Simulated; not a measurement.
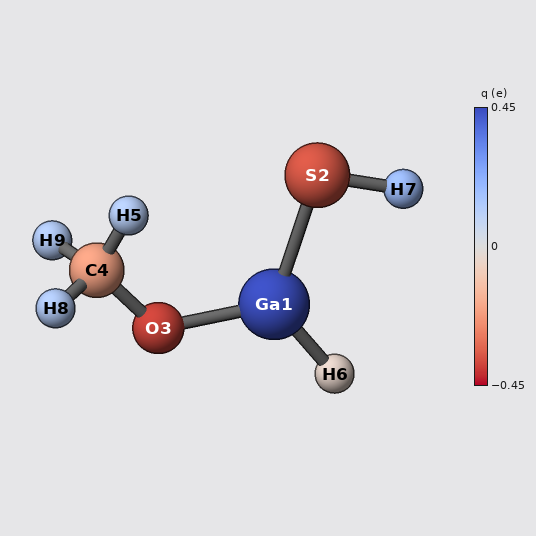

Atoms are coloured by their Mulliken charges. The geometry was computed by an optimisation with PBE0-D4/def2-TZVP. Level of theory: RKS PBE0-D4/def2-TZVP.

Which atom carries the highest charge (most positive or least negative)?

Answer. Ga1 (0.44 e).

And the lowest?

Answer. O3 (−0.38 e).

List the Mulliken charges.

```json
{"atom": "Ga1", "value (e)": "0.44"}
{"atom": "S2", "value (e)": "−0.35"}
{"atom": "O3", "value (e)": "−0.38"}
{"atom": "C4", "value (e)": "−0.20"}
{"atom": "H5", "value (e)": "0.11"}
{"atom": "H6", "value (e)": "−0.04"}
{"atom": "H7", "value (e)": "0.17"}
{"atom": "H8", "value (e)": "0.12"}
{"atom": "H9", "value (e)": "0.12"}
```

Mulliken values depend strongly on the basis set and can even reverse the polarity of a bond.

The PBE0-D4/def2-TZVP vibrational analysis behind this (9 atoms in its input) took 2.2 min on 4 threads (processor not recorded). The program was a development build.
